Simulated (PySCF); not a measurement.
# C$_{3}$H$_{6}$B (SMILES BC([CH2])=C) (doublet): what the fields show

The calculation's input:

```
{"job": {"kind": "epr", "basis": "pcH-1"}, "charge": 0, "multiplicity": 2}
B      1.368337    -0.597670     0.204607
C     -0.044727     0.020522    -0.010097
C     -0.179145     1.293177    -0.546951
C     -1.182192    -0.696029     0.335059
H      2.323333     0.008706    -0.088292
H      1.476541    -1.668290     0.660355
H      0.680030     1.874094    -0.827602
H     -1.148592     1.740448    -0.699882
H     -1.114096    -1.683075     0.754304
H     -2.170606    -0.287229     0.195971
```

Run with:

```sh
OMP_NUM_THREADS=1 python probes_run.py task.json out
```

Geometry: GFN2-xTB.

Level of theory: UKS B3LYP, pcH-1 on B C H, non-relativistic, mean-field spin-orbit, GIAO (PySCF 2.14.0, density-fitted response routines).

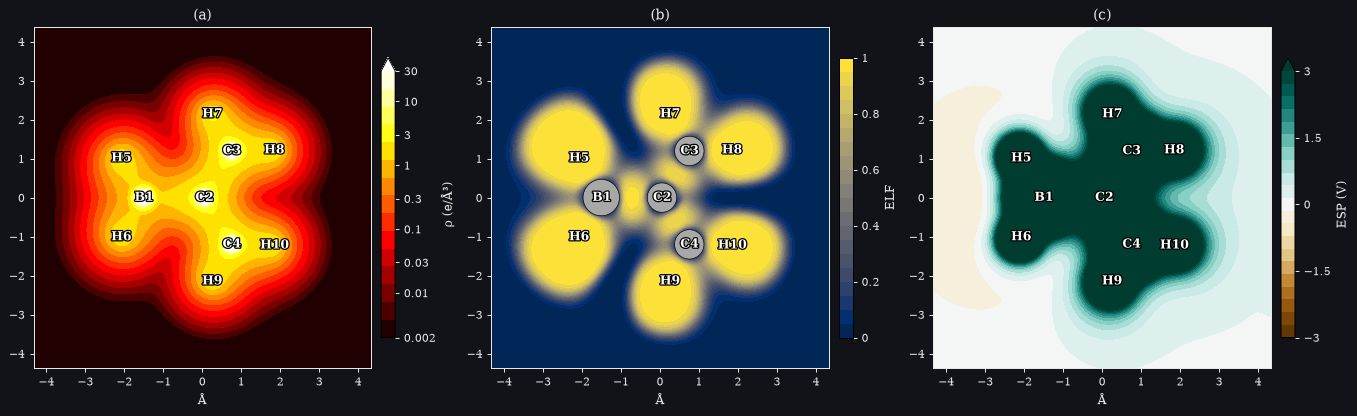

Figure 1. (a) electron density; (b) electron localisation function; (c) molecular electrostatic potential on the molecular plane. Grey discs cover the atomic cores in the ELF map.

Q: What do the fields say about this system?

A: The plane passes through B, C and H nuclei. C–C (1.39 Å): ρ is about 2.1 e/Å³ halfway; the ELF peaks at about 0.95 between the atoms (a covalent bond). C–B (1.56 Å): ρ at the midpoint is about 1.5 e/Å³; the ELF peaks at about 1 between the atoms: a shared electron pair. C–H (1.07 Å): the density is about 2.1 e/Å³ at the midpoint; the ELF climbs to about 1 towards the hydrogen, as it does in any bond to H: a covalent bond by its length. B–H (1.17 Å): ρ at the midpoint is about 1.3 e/Å³; the ELF climbs to about 1 towards the hydrogen (an ordinary covalent bond to hydrogen). In this plane, outside the dense part of the molecule, the potential is most negative (−0.4 V) near H5 and H6.

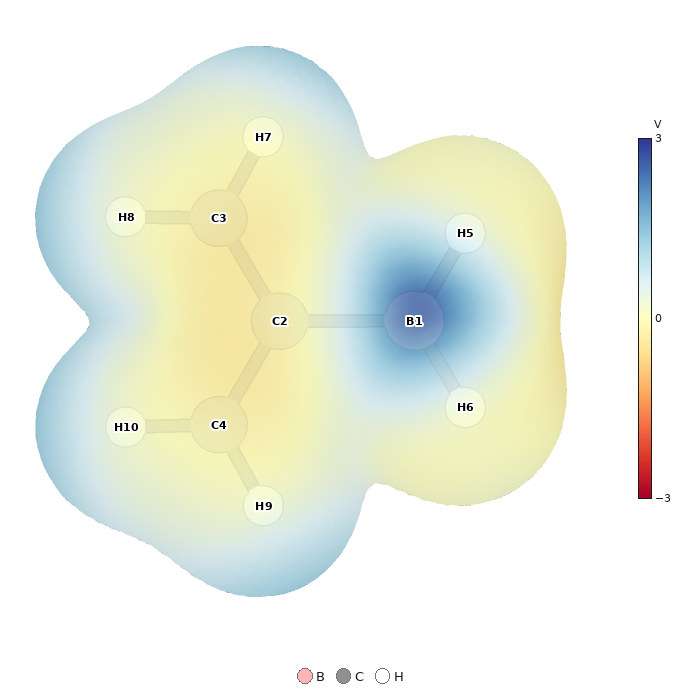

Figure 2. The molecular electrostatic potential painted on the density surface at 0.004 e/bohr³, seen across its widest extent; red is negative and blue positive.

Q: Where is the surface potential most negative and most positive?

A: The most negative region (about −0.3 V, or −7 kcal/mol for a unit charge) lies over the π face of C2, C3 and C4, the most positive (about +2.4 V, or +55 kcal/mol for a unit charge) over B1.

Run time: the PySCF run behind this (10 atoms in its input) needed 13 s on one thread of Arm Neoverse V1, with a peak memory of 0.57 GiB. The host was shared with other jobs.
